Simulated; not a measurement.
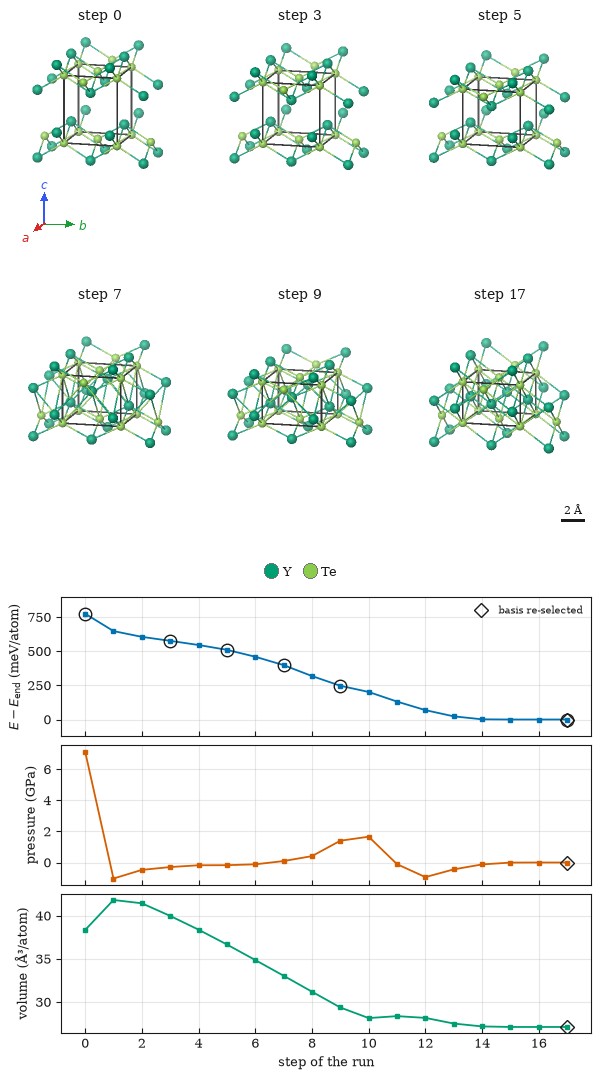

Frames of a relaxation of solid YTe (built on the PbO type), marked on the history of the run. The picture is a ball-and-stick view of the cell of the calculation, seen slightly off an axis.

Theory: DFT PBE, scalar-relativistic, plane waves, PAW. Settings: plane-wave cutoff 420 eV; k-point mesh 8 × 8 × 6; occupations gaussian; smearing width 0.05 eV; no spin polarisation; cell and atoms relaxed; force threshold 0.01 eV/Å; at most 60 steps.

What happens along the run?

After 16 accepted moves (17 points after the start) the energy has fallen by 776 meV per atom. Largest force component: 1.5 eV/Å at the start, 0.00072 eV/Å at the end. Pressure: 7.14 GPa at the start and 0.00 GPa at the end. At 1 point the geometry stayed and the basis and grid were re-selected for the new cell (energy shift of 0.1 meV per atom at most each time). The largest moves relative to the cell, 1.00 Å, are those of Y atoms. Te stays in place. Cell: a = b 4.956 → 5.350 Å (+7.9 %), c 6.245 → 3.788 Å (−39.3 %). Volume −29.3 %. Among the contacts that change: Te–Y 5.372 → 3.278 Å, Te–Y 2.886 → 3.278 Å. New bonds form, among them: Te–Y (5.37 → 3.28 Å). Among the angles between lasting bonds that change: Te–Y–Te 118.3° → 109.4°, Y–Te–Y 118.3° → 109.4°, Te–Y–Te 74.8° → 70.5°. The space group (tolerance 0.01 Å) goes from P4/nmm (No. 129) to Pm-3m (No. 221). From step 0 to 3: Y atoms move most (0.14 Å), volume +4.2 %, energy −199 meV per atom. From step 3 to 5: Y atoms move most (0.09 Å), volume −8.3 %, energy −65.8 meV per atom. From step 5 to 7: Y atoms move most (0.11 Å), volume −9.9 %, energy −112 meV per atom. From step 7 to 9: Y atoms move most (0.11 Å), volume −11.1 %, energy −151 meV per atom. From step 9 to 17: Y atoms move most (0.63 Å), volume −7.7 %, energy −247 meV per atom.

The PBE cell relaxation behind this (4 atoms in its input) took 2.5 min (wall time) on 2 threads of Arm Neoverse V2, with a peak memory of 0.57 GiB. The command was `dft run input.yaml --threads 2 --pin off --max-ram 2662MiB --backend cpu --events-out ev --progress --plain --runs-dir out`. The host was shared with other jobs. The program was a development build.
